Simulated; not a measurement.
# Si3Ru: a trial structure relaxed

Where does Si3Ru go from the start given, TiAl3 (D0_22) type (I4/mmm, No. 139)?

Method: DFT PBE, scalar-relativistic, plane waves, PAW.

## (1) Starting point

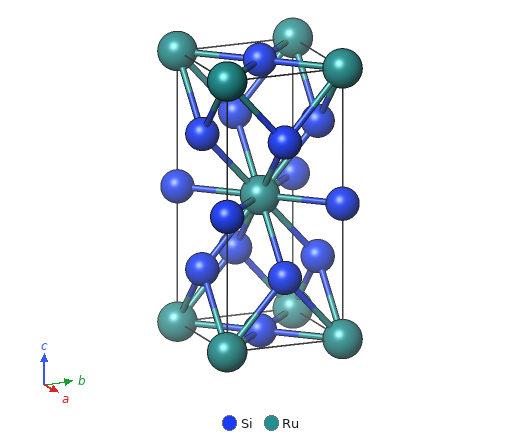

The starting structure, seen slightly off an axis (silicon blue, ruthenium teal). Atoms on the faces are drawn again on the opposite ones. The cell drawn here is the conventional one.

As a file:

```
CELL_PARAMETERS angstrom
-1.86416 1.86416 4.16410
1.86416 -1.86416 4.16410
1.86416 1.86416 -4.16410
ATOMIC_POSITIONS crystal
Si 0.50000 0.50000 0.00000
Si 0.25000 0.75000 0.50000
Si 0.75000 0.25000 0.50000
Ru 0.00000 0.00000 0.00000
```

## (2) Quick check of gap, pressure and forces

The input, input.yaml:

```yaml
crystal:
  lattice:
    - [-1.8641625771, 1.8641625771, 4.1641034189]
    - [1.8641625771, -1.8641625771, 4.1641034189]
    - [1.8641625771, 1.8641625771, -4.1641034189]
  atoms:
    - { symbol: Si, position: [0.5, 0.5, 0.0] }
    - { symbol: Si, position: [0.25, 0.75, 0.5] }
    - { symbol: Si, position: [0.75, 0.25, 0.5] }
    - { symbol: Ru, position: [0.0, 0.0, 0.0] }
basis:
  ecutwfc: 420
kpoints:
  mp_grid: { grid: [6, 6, 6] }
hamiltonian:
  xc: pbe
scf:
  occupations: { method: gaussian, width: 0.1 }
  lower_state_search: "off"
output:
  forces: true
  stress: true
  eigenvalues: true
```

Run with:

```console
$ dft run input.yaml --threads 1 --pin off --max-ram 2560MiB --backend cpu --events-out ev --progress --plain --runs-dir out
```

Standard output (excerpt; [...] marks lines left out):

```text
[...]
SCF converged after 6 iterations
Free energy (F): -7784.974452 eV
[...]
E sigma→0 (E₀):  -7784.966063 eV
Entropy (-TS):   -0.016779 eV (-4.195 meV/atom)
Fermi energy:    13.578753 eV
[...]
--- Forces (eV/Å), atoms counted from 1 ---
  atom   1  Si     0.00000000    -0.00000000     0.00000000
  atom   2  Si    -0.00000000     0.00000000     0.00000000
  atom   3  Si     0.00000000    -0.00000000     0.00000000
  atom   4  Ru    -0.00000000     0.00000000    -0.00000000
[...]
--- Stress (GPa, compression-positive) ---
       -2.663429       0.000000      -0.000000
        0.000000      -2.663429       0.000000
        0.000000       0.000000     -18.568690
  P = ⅓ Tr σ = -7.9652 GPa (-79.652 kbar)
--- Band table (eV; the first three rows and the last of 30) ---
  k-point 0: bands = ["-58.9541", "-29.0901", "-28.9502", "-28.9502", "0.0718", "7.1488", "8.3747", "9.2193", "9.2193", "9.3722", "11.3518", "11.4458", "12.9801", "12.9801", "14.3316", "14.3578", "14.6072", "14.6072"]
[...]
```

It took 2.2 s on 1 thread of Arm Neoverse V1, shared host; peak memory 0.34 GiB.

The probe gives pressure -8.0 GPa, largest force 0.00 eV/Å, gap on this mesh none (metal). Stress or forces are large, so a loose relaxation on a coarse mesh comes first.

## (3) A loose first relaxation

input.yaml: that of step 2 with these lines changed.

```diff
@@ -23 +23,6 @@
   eigenvalues: true
+relax:
+  adjacent_minimum: "off"
+  f_tol: 0.04
+  max_steps: 70
+  cell: { stress_tol: 0.4 }
```

Run with:

```console
$ dft run input.yaml --threads 1 --pin off --max-ram 2560MiB --backend cpu --events-out ev --progress --plain --runs-dir out
```

Standard output:

```text
Warning: RAYON_NUM_THREADS=1 ignored (pool sized by the plan → 1); use --threads N
Engine: dft, aarch64-unknown-linux-gnu
Pseudopotentials: kind: paw
Pseudopotential: Si, paw, valence charge 4, recommended cutoff 420 eV (normal), Si.paw
Pseudopotential: Ru, paw, valence charge 16, recommended cutoff 420 eV (normal), Ru.paw
Functional definition: PBE
  parameter kappa = 0.804
  parameter beta = 0.06672455060314922
  exchange = pbe_x(kappa = kappa, mu = beta*pi^2/3)
  correlation = pbe_c(beta = beta)
Crystal: 4 atoms, lattice volume = 57.883 Å³
Basis set: ecut = 420 eV, 1097 PW (Γ), exchange–correlation on 72×72×72 points (8 copies of the dense FFT grid, shifted against one another)
Bands: 18, of which v1, the nominal top of the filled ones, is band 14 counted from 1 (13 counted from 0)
Symmetry: 16 space group operations
Space group: I4/mmm (ITA 139), of the structure as read, at distance tolerance 3.9e-5 Å
k-points: 30 of 216
Non-local potential: Si, projectors of the file, l = 0: 2, l = 1: 2, l = 2: 2
Non-local potential: Ru, projectors of the file, l = 0: 3, l = 1: 2, l = 2: 2, l = 3: 1
PAW form: soft (Blöchl's): semilocal exchange-correlation on the pseudo side does not see the compensation charge
PAW one-centre angular grid: Si, 110 points (default); XC on 64 Gauss nodes
PAW one-centre angular grid: Ru, 590 points (default); XC on 64 Gauss nodes
Initial density: superposition of atomic densities (neutral atoms: chi_scale 0, normalization atom), corrected by the library's trained network
Initial wavefunctions: pseudopotential atomic-orbital guess
Functional: x = pbe(κ = 0.804, μ = 0.2195149727645171), c = pbe(β = 0.06672455060314922)
SCF iter   1: F=—  HF=-7784.985499 eV  |F-HF|=—  |Δ(HF+E_count)|=         —  Δρ=1.15e-2  dr2=8.36e-2  ethr=1.77e-3  ⟨swp⟩=5.3  Hψ=2727  notcnv=0
preconditioner: auto → Kerker (q_TF=auto, 2.417 Å⁻¹)  [metal: Δε(μ)=0.024 eV  Ē_g=6.522 eV  σ=0.100 eV  W_gap=0.13  n_scr=14 (ndim 8)  ℏωp=21.8 eV  f_vac=0.000  D(μ)=2.76/eV (n_scr^D=30)]
SCF iter   2: F=—  HF=-7784.976730 eV  |F-HF|=—  |Δ(HF+E_count)|=   8.77e-3  Δρ=5.21e-3  dr2=1.59e-2  ethr=2.99e-4  ⟨swp⟩=1.0  Hψ=780  notcnv=0
SCF iter   3: F=—  HF=-7784.974556 eV  |F-HF|=—  |Δ(HF+E_count)|=   2.17e-3  Δρ=9.56e-4  dr2=4.14e-4  ethr=5.68e-5  ⟨swp⟩=1.4  Hψ=591  notcnv=0
SCF iter   4: F=—  HF=-7784.974450 eV  |F-HF|=—  |Δ(HF+E_count)|=   1.05e-4  Δρ=1.63e-4  dr2=1.28e-5  ethr=1.48e-6  ⟨swp⟩=2.5  Hψ=915  notcnv=0
SCF iter   5: F=—  HF=-7784.974452 eV  |F-HF|=—  |Δ(HF+E_count)|=   1.91e-6  Δρ=3.84e-5  dr2=6.06e-7  ethr=4.57e-8  ⟨swp⟩=2.5  Hψ=889  notcnv=0
SCF iter   6: F=-7784.974452 eV  HF=-7784.974452 eV  |F-HF|=4.26e-8  |Δ(HF+E_count)|=   7.68e-9  Δρ=1.06e-5  dr2=7.15e-8  ethr=3.57e-10  ⟨swp⟩=5.1  Hψ=2509  notcnv=0
SCF 1 converged in 6 iterations: F = -7784.974452 eV  dr2 = 7.15e-8
relax step   1: F+E_penalty+E_count = -7784.97445217 eV  Δ(F+E_penalty+E_count) = +0.000e0 eV  max|allowed force component| = 1.388e-17 eV/Å  Δτ_max = 0.0000 Å  P = -7.965 GPa  Ω = 57.883 Å³  (6 SCF iters, dr2 threshold 1.00e-7 eV, accepted)
Crystal: 4 atoms, lattice volume = 55.016 Å³
Basis set: ecut = 420 eV, 1049 PW (Γ), exchange–correlation on 72×72×72 points (8 copies of the dense FFT grid, shifted against one another)
Initial density: handed on by an earlier stage of this run
Initial wavefunctions: those handed on with the density
iter 1 solved again at ethr=2.05e-4 eV; its pass at ethr=3.10e-3 eV (dr2=5.73e-2 eV) is discarded
SCF iter   1: F=—  HF=-7785.272351 eV  |F-HF|=—  |Δ(HF+E_count)|=         —  Δρ=8.63e-3  dr2=5.67e-2  ethr=2.05e-4  ⟨swp⟩=1.5  Hψ=3301  notcnv=0
preconditioner: auto → Kerker (q_TF=auto, 2.438 Å⁻¹)  [metal: Δε(μ)=0.027 eV  Ē_g=6.874 eV  σ=0.100 eV  W_gap=0.15  n_scr=14 (ndim 8)  ℏωp=22.4 eV  f_vac=0.000  D(μ)=2.57/eV (n_scr^D=22)]
SCF iter   2: F=—  HF=-7785.266387 eV  |F-HF|=—  |Δ(HF+E_count)|=   5.96e-3  Δρ=4.09e-3  dr2=1.12e-2  ethr=2.02e-4  ⟨swp⟩=1.0  Hψ=540  notcnv=0
SCF iter   3: F=—  HF=-7785.264897 eV  |F-HF|=—  |Δ(HF+E_count)|=   1.49e-3  Δρ=7.39e-4  dr2=2.54e-4  ethr=4.01e-5  ⟨swp⟩=1.7  Hψ=656  notcnv=0
SCF iter   4: F=—  HF=-7785.264860 eV  |F-HF|=—  |Δ(HF+E_count)|=   3.62e-5  Δρ=8.62e-5  dr2=2.84e-6  ethr=9.07e-7  ⟨swp⟩=2.1  Hψ=847  notcnv=0
iter 5 did not close the SCF: its close was put off for the readings that it lacked (scf_convergence_deferred on its scf_iter line)
SCF iter   5: F=-7785.264860 eV  HF=-7785.264860 eV  |F-HF|=2.07e-7  |Δ(HF+E_count)|=   1.71e-7  Δρ=1.94e-5  dr2=2.92e-7  ethr=1.01e-8  ⟨swp⟩=2.5  Hψ=886  notcnv=0
SCF iter   6: F=-7785.264860 eV  HF=-7785.264860 eV  |F-HF|=3.04e-9  |Δ(HF+E_count)|=   3.22e-8  Δρ=4.16e-6  dr2=8.79e-9  ethr=1.04e-9  ⟨swp⟩=2.6  Hψ=1876  notcnv=0
SCF 2 converged in 6 iterations: F = -7785.264860 eV  dr2 = 8.79e-9
relax step   2: F+E_penalty+E_count = -7785.26486017 eV  Δ(F+E_penalty+E_count) = -2.904e-1 eV  max|allowed force component| = 2.082e-17 eV/Å  Δτ_max = 0.0000 Å  P = -3.236 GPa  Ω = 55.016 Å³  energy of the carried Pulay correction = +7.562e-4 eV  (6 SCF iters, dr2 threshold 4.00e-7 eV, accepted)
Crystal: 4 atoms, lattice volume = 53.515 Å³
Basis set: ecut = 420 eV, 1041 PW (Γ), exchange–correlation on 72×72×72 points (8 copies of the dense FFT grid, shifted against one another)
iter 1 solved again at ethr=8.51e-5 eV; its pass at ethr=3.10e-3 eV (dr2=2.38e-2 eV) is discarded
SCF iter   1: F=—  HF=-7785.459775 eV  |F-HF|=—  |Δ(HF+E_count)|=         —  Δρ=6.78e-3  dr2=2.32e-2  ethr=8.51e-5  ⟨swp⟩=1.3  Hψ=3380  notcnv=0
preconditioner: auto → Kerker (q_TF=auto, 2.449 Å⁻¹)  [metal: Δε(μ)=0.038 eV  Ē_g=7.107 eV  σ=0.100 eV  W_gap=0.21  n_scr=14 (ndim 8)  ℏωp=22.7 eV  f_vac=0.000  D(μ)=2.50/eV (n_scr^D=22)]
SCF iter   2: F=—  HF=-7785.457375 eV  |F-HF|=—  |Δ(HF+E_count)|=   2.40e-3  Δρ=3.39e-3  dr2=4.68e-3  ethr=8.28e-5  ⟨swp⟩=1.0  Hψ=540  notcnv=0
SCF iter   3: F=—  HF=-7785.456779 eV  |F-HF|=—  |Δ(HF+E_count)|=   5.96e-4  Δρ=5.49e-4  dr2=1.00e-4  ethr=1.67e-5  ⟨swp⟩=1.8  Hψ=658  notcnv=0
SCF iter   4: F=—  HF=-7785.456774 eV  |F-HF|=—  |Δ(HF+E_count)|=   5.26e-6  Δρ=7.91e-5  dr2=2.66e-6  ethr=3.59e-7  ⟨swp⟩=2.3  Hψ=781  notcnv=0
iter 5 did not close the SCF: its close was put off for the readings that it lacked (scf_convergence_deferred on its scf_iter line)
SCF iter   5: F=-7785.456773 eV  HF=-7785.456774 eV  |F-HF|=8.36e-8  |Δ(HF+E_count)|=   1.60e-7  Δρ=1.56e-5  dr2=1.36e-7  ethr=9.51e-9  ⟨swp⟩=2.2  Hψ=736  notcnv=0
SCF iter   6: F=-7785.456774 eV  HF=-7785.456774 eV  |F-HF|=1.02e-9  |Δ(HF+E_count)|=   1.57e-8  Δρ=2.69e-6  dr2=3.27e-9  ethr=4.85e-10  ⟨swp⟩=2.1  Hψ=2056  notcnv=0
SCF 3 converged in 6 iterations: F = -7785.456774 eV  dr2 = 3.27e-9
relax step   3: F+E_penalty+E_count = -7785.45677352 eV  Δ(F+E_penalty+E_count) = -1.919e-1 eV  max|allowed force component| = 5.551e-17 eV/Å  Δτ_max = 0.0000 Å  P = -0.077 GPa  Ω = 53.515 Å³  energy of the carried Pulay correction = +1.204e-3 eV  (6 SCF iters, dr2 threshold 4.00e-7 eV, accepted)
[... 12 lines left out ...]
relax step   4: F+E_penalty+E_count = -7785.51904990 eV  Δ(F+E_penalty+E_count) = -6.228e-2 eV  max|allowed force component| = 1.041e-17 eV/Å  Δτ_max = 0.0000 Å  P = +2.336 GPa  Ω = 52.936 Å³  energy of the carried Pulay correction = +1.426e-3 eV  (6 SCF iters, dr2 threshold 4.00e-7 eV, accepted)
[... 12 lines left out ...]
relax step   5: F+E_penalty+E_count = -7785.52713189 eV  Δ(F+E_penalty+E_count) = -8.082e-3 eV  max|allowed force component| = 2.168e-17 eV/Å  Δτ_max = 0.0000 Å  P = -0.508 GPa  Ω = 53.944 Å³  energy of the carried Pulay correction = +1.186e-3 eV  (6 SCF iters, dr2 threshold 4.00e-7 eV, accepted)
[... 12 lines left out ...]
relax step   6: F+E_penalty+E_count = -7785.52801855 eV  Δ(F+E_penalty+E_count) = -8.867e-4 eV  max|allowed force component| = 2.082e-17 eV/Å  Δτ_max = 0.0000 Å  P = -0.635 GPa  Ω = 54.048 Å³  energy of the carried Pulay correction = +1.173e-3 eV  (6 SCF iters, dr2 threshold 4.00e-7 eV, accepted)
[... 13 lines left out ...]
relax step   7: F+E_penalty+E_count = -7785.52853091 eV  Δ(F+E_penalty+E_count) = -5.124e-4 eV  max|allowed force component| = 5.551e-17 eV/Å  Δτ_max = 0.0000 Å  P = -0.011 GPa  Ω = 53.846 Å³  energy of the carried Pulay correction = +1.228e-3 eV  (6 SCF iters, dr2 threshold 4.00e-7 eV, accepted)
Basis set: ecut = 420 eV, 1055 PW (Γ), exchange–correlation on 60×60×60 points (8 copies of the dense FFT grid, shifted against one another)
Initial wavefunctions: pseudopotential atomic-orbital guess (no wavefunctions were taken with the density)
iter 1 solved again at ethr=1.46e-7 eV; its pass at ethr=3.10e-3 eV (dr2=4.09e-5 eV) is discarded
SCF iter   1: F=—  HF=-7785.528860 eV  |F-HF|=—  |Δ(HF+E_count)|=         —  Δρ=3.40e-4  dr2=6.63e-6  ethr=1.46e-7  ⟨swp⟩=3.1  Hψ=4162  notcnv=0
preconditioner: auto → Kerker (q_TF=auto, 2.447 Å⁻¹)  [metal: Δε(μ)=0.024 eV  Ē_g=7.082 eV  σ=0.100 eV  W_gap=0.13  n_scr=14 (ndim 8)  ℏωp=22.6 eV  f_vac=0.000  D(μ)=2.71/eV (n_scr^D=22)]
SCF iter   2: F=—  HF=-7785.528884 eV  |F-HF|=—  |Δ(HF+E_count)|=   2.37e-5  Δρ=1.66e-4  dr2=1.42e-6  ethr=2.37e-8  ⟨swp⟩=1.7  Hψ=812  notcnv=0
SCF iter   3: F=—  HF=-7785.528892 eV  |F-HF|=—  |Δ(HF+E_count)|=   7.94e-6  Δρ=1.94e-5  dr2=2.93e-8  ethr=5.08e-9  ⟨swp⟩=2.5  Hψ=960  notcnv=0
iter 4 did not close the SCF: its close was put off for the readings that it lacked (scf_convergence_deferred on its scf_iter line)
SCF iter   4: F=-7785.528892 eV  HF=-7785.528892 eV  |F-HF|=2.55e-10  |Δ(HF+E_count)|=   1.23e-7  Δρ=1.48e-6  dr2=3.03e-10  ethr=1.05e-10  ⟨swp⟩=2.0  Hψ=895  notcnv=0
iter 5 did not close the SCF: its close was put off for the readings that it lacked (scf_convergence_deferred on its scf_iter line)
SCF iter   5: F=-7785.528892 eV  HF=-7785.528892 eV  |F-HF|=1.64e-11  |Δ(HF+E_count)|=  2.47e-10  Δρ=3.23e-7  dr2=4.39e-11  ethr=1.08e-12  ⟨swp⟩=2.5  Hψ=949  notcnv=0
SCF iter   6: F=-7785.528892 eV  HF=-7785.528892 eV  |F-HF|=1.82e-12  |Δ(HF+E_count)|=  1.82e-12  Δρ=5.19e-8  dr2=7.61e-13  ethr=1.00e-12  ⟨swp⟩=2.0  Hψ=1435  notcnv=0
SCF 8 converged in 6 iterations: F = -7785.528892 eV  dr2 = 7.61e-13
relax step   8: F+E_penalty+E_count = -7785.52889186 eV  Δ(F+E_penalty+E_count) = -3.610e-4 eV  max|allowed force component| = 5.551e-17 eV/Å  Δτ_max = 0.0000 Å  P = +0.021 GPa  Ω = 53.846 Å³  stress off target by 3.01e-2 GPa  SCF on the basis re-selected at this cell (its energy is not comparable with the rows above)  (6 SCF iters)
basis re-selected at this cell: Δ(F+E_penalty+E_count) = -3.610e-4 eV, ΔP = +0.032 GPa vs the last step (what re-selecting the basis moved, of the pressure what is left beyond the Pulay correction that the steps carried, after the strain that the cell walked since its last selection, with what the two solves' SCF thresholds leave and, on support functions, any second-order correction that the steps lacked; it is no measure of the basis error at this ecutwfc). The dense FFT grid was sized anew with the basis: this SCF ran on 30×30×30 points, the steps before it on 36×36×36, so part of this shift can come from that change (see relax.cell in the input reference). This SCF's stress stands 3.01e-2 GPa from its target on what of the cell is left free (relax.cell.stress_tol is 4.00e-1 GPa) and its largest allowed force component is 5.55e-17 eV/Å (relax.f_tol is 4.00e-2 eV/Å): within both
SCF converged after 6 iterations
Free energy (F): -7785.528892 eV
Harris-Foulkes:  -7785.528892 eV  (|F-HF|=1.82e-12)
Internal energy: -7785.515365 eV  (E = F + TS)
E sigma→0 (E₀):  -7785.522128 eV
Entropy (-TS):   -0.013527 eV (-3.382 meV/atom)
Fermi energy:    14.727127 eV
--- Per-component energies (eV) ---
  E_band       = -85.312515
  E_kinetic    = 644.354183
  E_local      = -2066.754112  (includes V_loc(G=0)·N_el)
  E_nonlocal   = 419.820576
  E_hartree    = 765.886941
  E_xc         = -360.456360
  E_vxc        = -385.313287  (∫ρ·V_xc dr)
  E_paw        = -4998.606155  (= ΣΔE_a)
  E_vpaw       = -229.193602  (= ΣTr[D̂ρ^β])
  E_aug_tail   = -0.000153  (compensation charges beyond the density's cutoff)
  E_ewald      = -2189.760285
  E_smearing   = -0.013527  (= −TS)
  E_closure    = -0.000000  (closes the sum)
  Σ components = -7785.528892   (vs F -7785.528892, Δ=0.00e0)
--- Forces (eV/Å), atoms counted from 1 ---
  atom   1  Si     0.00000000    -0.00000000    -0.00000000
  atom   2  Si    -0.00000000    -0.00000000     0.00000000
  atom   3  Si     0.00000000    -0.00000000    -0.00000000
  atom   4  Ru    -0.00000000     0.00000000     0.00000000
  max |Σ_I F_I| component: 6.25e-17 eV/Å
--- Stress (GPa, compression-positive) ---
        0.030118      -0.000000       0.000000
       -0.000000       0.030118      -0.000000
        0.000000       0.000000       0.004112
  P = ⅓ Tr σ = 0.0214 GPa (0.214 kbar)
--- Band table (eV; the first three rows and the last of 30) ---
  k-point 0: bands = ["-57.8335", "-27.9648", "-27.8465", "-27.8465", "0.7132", "9.4895", "9.4895", "9.7898", "10.2108", "11.0105", "11.7907", "12.2402", "13.1977", "13.1977", "15.4194", "15.5899", "16.6982", "16.6982"]
  k-point 1: bands = ["-57.8333", "-27.9650", "-27.8495", "-27.8488", "1.2503", "8.0471", "8.7991", "9.4941", "9.9427", "10.6873", "12.3740", "13.4860", "13.6514", "13.6942", "13.7313", "16.0401", "17.1390", "17.5867"]
  k-point 2: bands = ["-57.8330", "-27.9653", "-27.8552", "-27.8534", "2.7705", "6.6744", "7.4235", "8.3230", "9.1857", "11.0262", "11.8100", "13.1861", "13.4478", "14.3832", "15.0194", "15.4058", "17.8657", "19.1044"]
  k-point 29: bands = ["-57.8334", "-27.9703", "-27.8476", "-27.8476", "3.3138", "3.9732", "7.9779", "9.8054", "9.8054", "11.7394", "12.1409", "12.1409", "12.6346", "15.0469", "16.2218", "18.4428", "19.3553", "19.3553"]
--- Relaxed structure (7 steps of the walk, 7 accepted, 1 SCFs on fresh bases) ---
  F+E_penalty+E_count = -7785.52889186 eV   max|allowed force component| = 5.551e-17 eV/Å   (the final SCF, on the basis selected at the relaxed cell)
  cell:  # Å, volume = 53.8459 Å³
    - [-1.9630745709569137, 1.9630745709569137, 3.4931643954672436]
    - [1.9630745709569137, -1.9630745709569137, 3.4931643954672436]
    - [1.9630745709569137, 1.9630745709569137, -3.4931643954672436]
  atoms:
    - { symbol: Si, position: [0.5, 0.5, -1.308732894133966e-34] }
    - { symbol: Si, position: [0.25, 0.75, 0.49999999999999994] }
    - { symbol: Si, position: [0.75, 0.25, 0.49999999999999994] }
    - { symbol: Ru, position: [-8.72833141405418e-37, -1.3364670895549083e-34, -1.2873819569815578e-34] }
```

Wall time 18 s (1 thread of Arm Neoverse V1, shared host); peak memory 0.36 GiB.

Step by step:

```
step  energy from step 1 (eV/cell)  largest force component (eV/Å)  pressure (GPa)  volume (Å³)
   1                        0.0000                          0.0000           -7.97        57.88
   2                       -0.2904                          0.0000           -3.24        55.02
   3                       -0.4823                          0.0000           -0.08        53.52
   4                       -0.5446                          0.0000            2.34        52.94
   5                       -0.5527                          0.0000           -0.51        53.94
   6                       -0.5536                          0.0000           -0.64        54.05
   7                       -0.5541                          0.0000           -0.01        53.85
   8                       -0.5544                          0.0000            0.02        53.85
```

Step 1 is the start. Step 8 repeats the geometry before it on a plane-wave basis chosen anew for that cell, so its energy need not be comparable with the rows above.

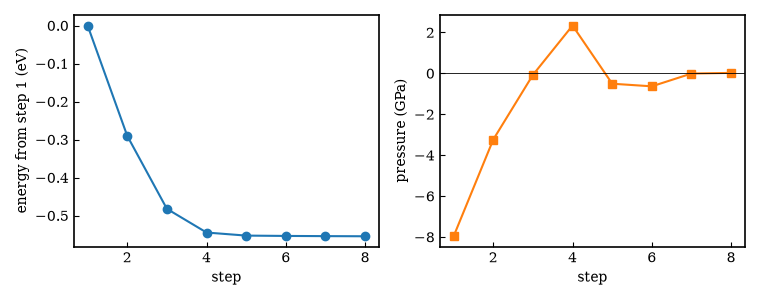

Energy and pressure along the relaxation.

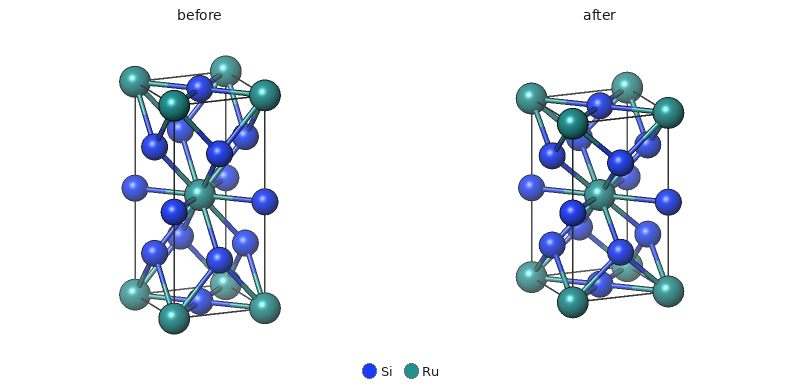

Before and after, at one scale.

Lengths and angles in the start's conventional setting:

|  | before | after | change |
| --- | --- | --- | --- |
| a (Å) | 3.728 | 3.926 | +5.3 % |
| b (Å) | 3.728 | 3.926 | +5.3 % |
| c (Å) | 8.328 | 6.986 | -16.1 % |
| volume (Å³/atom) | 14.47 | 13.46 | -7.0 % |
| shortest distance (Å) | 2.636 | 2.628 | -0.3 % |
| space group (0.01 Å) | I4/mmm | I4/mmm | same |

Forces and stress were held to the start's 16 operations: a distortion of lower symmetry was not tested.

[end of part 1 of 2]
